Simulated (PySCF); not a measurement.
## Electronic structure of C4H6Cl (doublet) in real space

| atom | x (Å) | y (Å) | z (Å) |
| --- | --- | --- | --- |
| Cl | 1.7562 | 1.2134 | -1.3899 |
| C | 1.5300 | -0.0401 | 0.0531 |
| C | 0.1546 | -0.2613 | 0.3019 |
| C | -1.0600 | -0.6756 | -0.3913 |
| C | -1.0666 | 0.4771 | 0.6035 |
| H | 2.0582 | 0.4525 | 0.8653 |
| H | 2.0633 | -0.9115 | -0.3178 |
| H | -1.1533 | -0.4681 | -1.4509 |
| H | -1.5500 | -1.5937 | -0.0952 |
| H | -1.1655 | 1.4946 | 0.2432 |
| H | -1.5615 | 0.3153 | 1.5521 |

Geometry: GFN2-xTB.

The calculation used UKS B3LYP, pcH-1 on C Cl H, non-relativistic, mean-field spin-orbit, GIAO in PySCF.

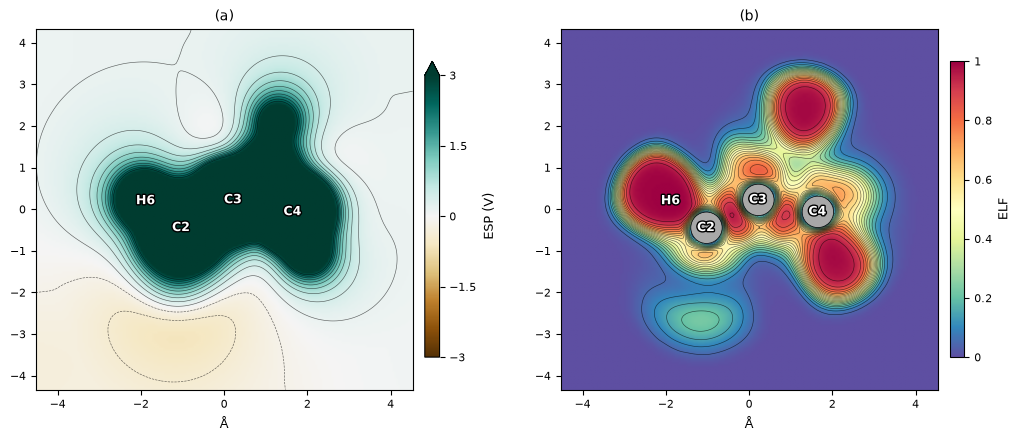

Figure 1. (a) electrostatic potential; (b) electron localisation function on the plane of atoms C2, C3 and C4. Grey discs cover the atomic cores in the ELF map.

> What do the fields say about this system?

The plane passes through C and H nuclei.
C–C (1.42 Å): the ELF peaks at about 0.95 between the atoms, as expected for a covalent bond.
C–H (1.09 Å): the ELF climbs to about 1 towards the hydrogen, as it does in any bond to H: an ordinary covalent bond to hydrogen.
C–C (1.46 Å): the ELF peaks at about 0.90 between the atoms; a covalent bond.
In this plane, outside the dense part of the molecule, the potential is most negative (−0.6 V) near Cl1, which lies off the plane.

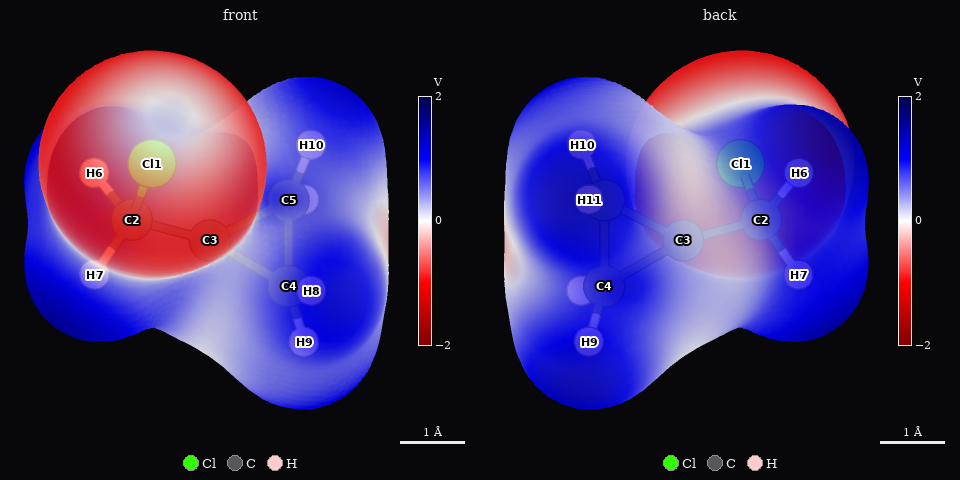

Figure 2. The electrostatic potential painted on the density surface at 0.004 e/bohr³, seen from the front and from behind; the colour scale runs from red (negative) to blue (positive).

> Where is the surface potential most negative and most positive?

The most negative region (about −0.9 V) lies over Cl1, the most positive (about +1.5 V) over H6 and H7.

The PySCF run behind this (11 atoms in its input) took 23 s (wall time) on one thread of Arm Neoverse V2, with a peak memory of 0.68 GiB. The host was shared with other jobs.
